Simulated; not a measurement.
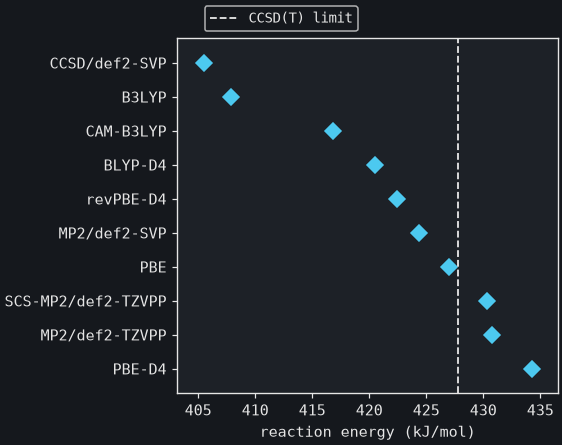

Electronic reaction energy of C₃H₇FZn (C[CH](C)[Zn][F]) → C₂H₅FZn (C[CH2][Zn][F]) + CH₂ ([CH2]) [triplet] (SMILES in brackets) at several levels (functionals in def2-TZVPP unless a basis is named), isolated molecules at PBE0-D4 triple-zeta geometries, minima by their frequencies, no zero-point or thermal terms. The line is frozen-core CCSD(T) at the basis limit (MP2 extrapolated from triple and quadruple zeta, plus CCSD(T) less MP2 in a smaller set). Choice of cores on heavy atoms: Zn/Cu 3s3p. No dispersion term is added to B3LYP, CAM-B3LYP and PBE. The distance of CCSD/def2-SVP, MP2/def2-SVP, SCS-MP2/def2-TZVPP and MP2/def2-TZVPP to the limit includes basis error. The limit lies 10.7 kJ/mol from CCSD(T)/def2-TZVPP, so the line itself is uncertain by a part of that.

**What do zero-point energy and temperature add?**

Zero-point change −28.7 kJ/mol; at 298.15 K and 1 bar the CCSD(T) limit plus thermal terms gives an enthalpy of reaction of 405.5 and a free energy of 356.1 kJ/mol (harmonic PBE0-D4 modes, ideal gas).

**Which level comes closest to the line (CCSD(T) limit), and which misses most?**

Closest PBE (427.0 kJ/mol), against 427.7 kJ/mol; farthest CCSD/def2-SVP (405.5 kJ/mol).

Note: no scalar relativity up to krypton; one conformer of each flexible molecule; other spin states of the triplet species weren't compared here.
